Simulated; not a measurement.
# S2F2 (Thio-thionyl fluoride) at revPBE/def2-SVPD

Aim: the electronic atomisation energy of S2F2 (Thio-thionyl fluoride) at revPBE/def2-SVPD, from 3 runs. 

Program for the calculation: unnamed code.

33 further runs of the same task are left out: 33 set aside as unsound or not needed.

## (1) Starting point

The species is S2F2 (4 atoms), meant as a singlet with charge 0. As SMILES, `FS(F)=S`. Geometry: relaxed at PBE0-D4/def2-TZVP.

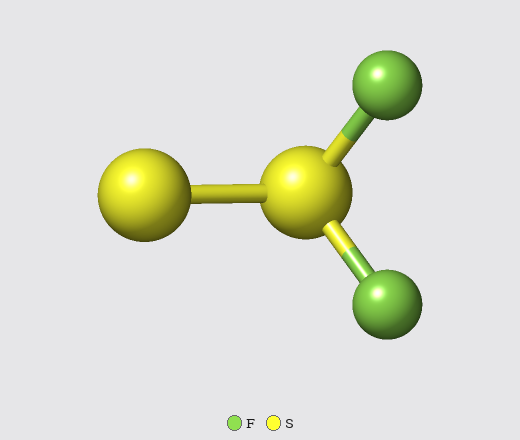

Viewed from a chosen angle; fluorine green, sulfur yellow.

## (2) The energy at revPBE/def2-SVPD

in.yaml

```yaml
crystal:
  periodic: [false, false, false]
  atoms:
    - symbol: F
      position_ang: [0.734930, 0.336790, 1.199050]
    - symbol: S
      position_ang: [-0.480890, -0.090070, 0.240730]
    - symbol: F
      position_ang: [0.313460, -1.382440, -0.286190]
    - symbol: S
      position_ang: [-0.567510, 1.135710, -1.153590]
basis:
  gaussian: {orbitals: def2-SVPD}
output: {orbitals: {seedname: orbitals}}
hamiltonian: {xc: {name: revPBE}}
accuracy: high
```

Launch:

```
$ dft run in.yaml --threads 1 --pin off --max-ram 3480MiB --events-out events.jsonl --progress --plain --runs-dir runs
```

Log:

```text
Warning: RAYON_NUM_THREADS=1 ignored (pool sized by the plan → 1); use --threads N
Functional definition: revPBE
  name "revPBE"
  parameter kappa = 1.245
  parameter beta = 0.06672455060314922
  exchange = pbe_x(kappa = kappa, mu = beta*pi^2/3)
  correlation = pbe_c(beta = beta)
1885 factors; integrals over basis functions are off by at most 3.1e-9 eV
mean field evaluation 1: about -27083.9656 eV, gradient 4.3e1 eV
mean field evaluation 2: about -27070.1707 eV, gradient 9.4e1 eV
mean field evaluation 4: about -27087.0079 eV, gradient 9.2e0 eV
mean field evaluation 8: about -27087.2411 eV, gradient 3.1e-1 eV
mean field evaluation 16: about -27087.2414 eV, gradient 4.7e-6 eV
mean field -27087.24140033 eV, -995.4377610704 hartree, gradient 3.8e-8 eV, S^2 0.000000; 0 other end points of the search recorded, 0 dependent functions left out
reference -27087.24140473 eV, -995.4377612323 hartree; 25, 25 occupied and 75, 75 virtual orbitals, 1885 factors
Total energy: -27087.24140473 eV, -995.4377612323 hartree
```

Run time: 4.8 s. Hardware: 1 thread of Arm Neoverse V2, shared host; peak memory 0.23 GiB.

## (3) The F atom, same level

input.yaml

```yaml
crystal:
  periodic: [false, false, false]
  atoms:
    - symbol: F
      position_ang: [0.000000, 0.000000, 0.000000]
basis:
  gaussian: {orbitals: def2-SVPD}
magnetization: {spin_polarized: true, initial_magnetization: 1}
hamiltonian: {xc: {name: revPBE}}
accuracy: high
```

Run the same way, it converges to -99.61981 Eh (log not shown).

## (4) The S atom at the same level

molecule.yaml

```yaml
crystal:
  periodic: [false, false, false]
  atoms:
    - {symbol: S, position_ang: [0.000000, 0.000000, 0.000000]}
basis:
  gaussian:
    orbitals: def2-SVPD
hamiltonian:
  xc: {name: revPBE}
accuracy: high
magnetization:
  spin_polarized: true
  initial_magnetization: 2
```

Run the same way, it converges to -397.91069 Eh (log not shown).

## (5) What came out

At revPBE/def2-SVPD:

```
                     quantity          value
       molecule: total energy  -995.43776 Eh
        molecule: HOMO energy       -7.06 eV
        molecule: LUMO energy       -3.17 eV
      molecule: HOMO–LUMO gap        3.89 eV
         F atom: total energy   -99.61981 Eh
                 F atom: ⟨S²⟩          0.751
         S atom: total energy  -397.91069 Eh
                 S atom: ⟨S²⟩          2.003
electronic atomisation energy      10.252 eV
```

What this shows: Taking the molecule apart into free atoms costs 10.25 eV (989 kJ/mol), before zero-point energy and without spin-orbit coupling.
